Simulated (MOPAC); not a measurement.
# C3H9AlO (SMILES CC(C)=[O+][AlH3-]) at PM6-D3H4

What is the vertical ionisation energy of C3H9AlO at PM6-D3H4? 

Program for the calculation: MOPAC 23.2.5.

8 further runs of the same task are left out: 3 that didn't finish, 5 set aside as unsound or not needed.

## (1) Starting point

C3H9AlO: 14 atoms, total charge 0, spin state singlet. SMILES: `CC(C)=[O+][AlH3-]`. Geometry: optimised at PM6-D3H4.

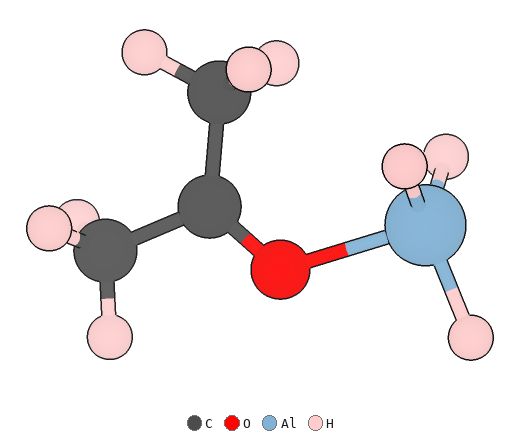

The structure, seen from a chosen angle (carbon dark grey, oxygen red, aluminium light blue, hydrogen pink).

## (2) The harmonic vibrations at PM6-D3H4

The input, c3h9alo.mop:

```
THERMO(298,398,100) FORCE SINGLET PM6-D3H4 AUX(PRECISION=6) THREADS=1

CC(C)=[O+][AlH3-]
C     -1.614976 +1     0.995017 +1     0.765809 +1
C     -0.428169 +1     0.265539 +1     0.215603 +1
C      0.761652 +1     0.107310 +1     1.094123 +1
O     -0.534814 +1    -0.153361 +1    -0.945304 +1
Al     0.948700 +1    -1.156262 +1    -1.854887 +1
H     -1.334251 +1     2.039569 +1     1.042489 +1
H     -2.006861 +1     0.471481 +1     1.670642 +1
H     -2.430259 +1     1.036804 +1    -0.002571 +1
H      0.615603 +1     0.572423 +1     2.095681 +1
H      1.665384 +1     0.577067 +1     0.617639 +1
H      0.995962 +1    -0.982198 +1     1.244030 +1
H      1.073590 +1    -2.367293 +1    -0.850944 +1
H      2.071647 +1    -0.050161 +1    -1.779017 +1
H      0.173428 +1    -1.363828 +1    -3.207017 +1
```

On the command line:

```sh
$ mopac c3h9alo.mop
```

c3h9alo.out:

```text
MOPAC v23.2.5
PM6-D3H4 CALCULATION RESULTS
[...]
           Empirical Formula: C3 H9 O Al  =    14 atoms
      MOLECULAR POINT GROUP   :   Cs
[...]
 DIPOLE           X         Y         Z       TOTAL
 POINT-CHG.    -4.530     4.278    -0.001     6.231
 HYBRID        -0.187    -0.007    -0.000     0.187
 SUM           -4.717     4.271    -0.001     6.363
          GRADIENT NORM =   0.11926
[...]
          ZERO POINT ENERGY      65.999 KCAL/MOL
[...]
 FREQUENCY            96.77         C  1 -- C  2         +15.7% (393.5%)      0.0%
[...]
 FREQUENCY           110.14         C  1 -- H  7         +23.3% (381.6%)      4.1%
[...]
 FREQUENCY          2653.98         C  3 -- H  9         +37.6% ( 63.7%)     99.3%
[...]
 FREQUENCY          2657.14         C  1 -- H  6         +49.1% ( 72.8%)     98.1%
[...]
 FREQUENCY          2835.01         C  3 -- H  9         +33.9% ( 54.7%)     98.4%
[...]
 FREQUENCY          2845.24         C  1 -- H  7         +27.9% ( 49.5%)     97.4%
[...]
   TEMP. (K)   PARTITION FUNCTION   H.O.F.    ENTHALPY  HEAT CAPACITY ENTROPY
                                   KCAL/MOL   CAL/MOLE    CAL/K/MOL  CAL/K/MOL
 298.00  VIB.     0.9178D+02                  3296.9567    21.8462    20.0445
         ROT.     0.1566D+06                   888.2803     2.9808    26.7511
         INT.     0.1438D+08                  4185.2370    24.8270    46.7956
         TRA.     0.7992D+27                  1480.4672     4.9680    39.3376
         TOT.                       19.697    5665.7042    29.7950    86.1332
 298.00  VIB.     0.9178D+02                  3296.9567    21.8462    20.0445
         ROT.     0.1566D+06                   888.2803     2.9808    26.7511
[...]
           FORCE CONSTANT IN CARTESIAN COORDINATES (Millidynes/A)
    ATOM   CHEMICAL       X               Y               Z
   NUMBER   SYMBOL  FORCE CONSTANT  FORCE CONSTANT  FORCE CONSTANT
      1       C        7.288482        6.525700        5.988810
      2       C        9.611790       12.755512        3.230923
      3       C        6.510568        7.421383        5.772041
      4       O        5.392370        9.123338        0.495560
      5      Al        2.394060        6.039265        5.715510
      6       H        1.119058        1.351288        2.922784
      7       H        1.120436        1.351913        2.920781
      8       H        1.173908        3.674408        0.609085
      9       H        2.113323        2.811108        0.589382
     10       H        1.779064        0.745579        2.825720
[...]
 * JOB ENDED NORMALLY *
[...]
```

It took 0.5 s on 1 thread of Arm Neoverse N1, shared host.

## (3) The doublet cation: a single-point energy at PM6-D3H4

The input, c3h9alo.mop:

```
PM6-D3H4 1SCF CHARGE=1 DISP AUX(PRECISION=9) THREADS=1
C3H9AlO energy

C     -1.614976 1     0.995017 1     0.765809 1
C     -0.428169 1     0.265539 1     0.215603 1
C      0.761652 1     0.107310 1     1.094123 1
O     -0.534814 1    -0.153361 1    -0.945304 1
Al     0.948700 1    -1.156262 1    -1.854887 1
H     -1.334251 1     2.039569 1     1.042489 1
H     -2.006861 1     0.471481 1     1.670642 1
H     -2.430259 1     1.036804 1    -0.002571 1
H      0.615603 1     0.572423 1     2.095681 1
H      1.665384 1     0.577067 1     0.617639 1
H      0.995962 1    -0.982198 1     1.244030 1
H      1.073590 1    -2.367293 1    -0.850944 1
H      2.071647 1    -0.050161 1    -1.779017 1
H      0.173428 1    -1.363828 1    -3.207017 1
```

On the command line:

```sh
$ mopac c3h9alo.mop
```

c3h9alo.out:

```text
MOPAC v23.2.5
PM6-D3H4 CALCULATION RESULTS
[...]
           Empirical Formula: C3 H9 O Al  =    14 atoms
      MOLECULAR POINT GROUP   :   Cs
[...]
     SCF FIELD WAS ACHIEVED
[...]
                              SUM =        251.30002 KCAL/MOL = FINAL HEAT OF FORMATION
          TOTAL ENERGY            =       -820.07135 EV
          ELECTRONIC ENERGY       =      -3058.33648 EV
          CORE-CORE REPULSION     =       2238.26513 EV
          COSMO AREA              =        142.78 SQUARE ANGSTROMS
          COSMO VOLUME            =        135.44 CUBIC ANGSTROMS
          IONIZATION POTENTIAL    =         15.716942 EV
          ALPHA SOMO LUMO (EV)    =        -16.156 -4.569
          BETA  SOMO LUMO (EV)    =        -15.717 -9.633
          NO. OF ALPHA ELECTRONS  =         15
          NO. OF BETA  ELECTRONS  =         14
          MOLECULAR WEIGHT        =         88.0850         POINT GROUP:  Cs
[...]
                             CARTESIAN COORDINATES
   1    C       -1.614976000     0.995017000     0.765809000
   2    C       -0.428169000     0.265539000     0.215603000
   3    C        0.761652000     0.107310000     1.094123000
   4    O       -0.534814000    -0.153361000    -0.945304000
   5   Al        0.948700000    -1.156262000    -1.854887000
   6    H       -1.334251000     2.039569000     1.042489000
   7    H       -2.006861000     0.471481000     1.670642000
   8    H       -2.430259000     1.036804000    -0.002571000
   9    H        0.615603000     0.572423000     2.095681000
  10    H        1.665384000     0.577067000     0.617639000
  11    H        0.995962000    -0.982198000     1.244030000
  12    H        1.073590000    -2.367293000    -0.850944000
  13    H        2.071647000    -0.050161000    -1.779017000
[...]
              NET ATOMIC CHARGES AND DIPOLE CONTRIBUTIONS
  ATOM NO.   TYPE          CHARGE      No. of ELECS.   s-Pop       p-Pop       d-Pop
    1          C          -0.612952        4.6130     1.11348     3.49947
    2          C           0.666526        3.3335     1.12329     2.21018
    3          C          -0.655868        4.6559     1.11384     3.54203
    4          O          -0.474502        6.4745     1.81239     4.66211
    5         Al           0.492966        2.5070     1.07752     1.39697     0.03254
    6          H           0.228255        0.7717     0.77174
    7          H           0.228339        0.7717     0.77166
    8          H           0.225337        0.7747     0.77466
    9          H           0.234125        0.7659     0.76587
   10          H           0.226561        0.7734     0.77344
   11          H           0.227247        0.7728     0.77275
   12          H          -0.023038        1.0230     1.02304
[...]
 DIPOLE           X         Y         Z       TOTAL
 POINT-CHG.     1.547    -1.178    -1.405     2.399
 HYBRID        -0.313    -0.074    -0.532     0.622
 SUM            1.234    -1.252    -1.938     2.617
[...]
                    (S**2)  =    0.762185
[...]
 * JOB ENDED NORMALLY *
[...]
```

Wall time 0.06 s (1 thread of Arm Neoverse N1, shared host).

## (4) Outcome

Level: PM6-D3H4.

| quantity | value |
| --- | --- |
| run 2, PM6-D3H4: heat of formation | 19.7 kcal/mol |
| run 2, PM6-D3H4: lowest harmonic wavenumber | 97 cm⁻¹ |
| run 2, PM6-D3H4: highest harmonic wavenumber | 2845 cm⁻¹ |
| run 2, PM6-D3H4: zero-point energy | 276.1 kJ/mol |
| doublet cation: total energy | -30.13707 Eh |
| doublet cation: HOMO energy (over α and β) | -15.72 eV |
| doublet cation: LUMO energy (over α and β) | -9.63 eV |
| doublet cation: dispersion energy | -6.56 kJ/mol |
| doublet cation: heat of formation | 251.3 kcal/mol |
| doublet cation: ⟨S²⟩ | 0.762 |
| vertical ionisation energy (to the doublet cation) | 10.043 eV |

What this shows: Removing an electron at fixed nuclei costs 10.04 eV (969 kJ/mol). All 36 modes (run 2, PM6-D3H4) are real, so the shape is a minimum at this level.
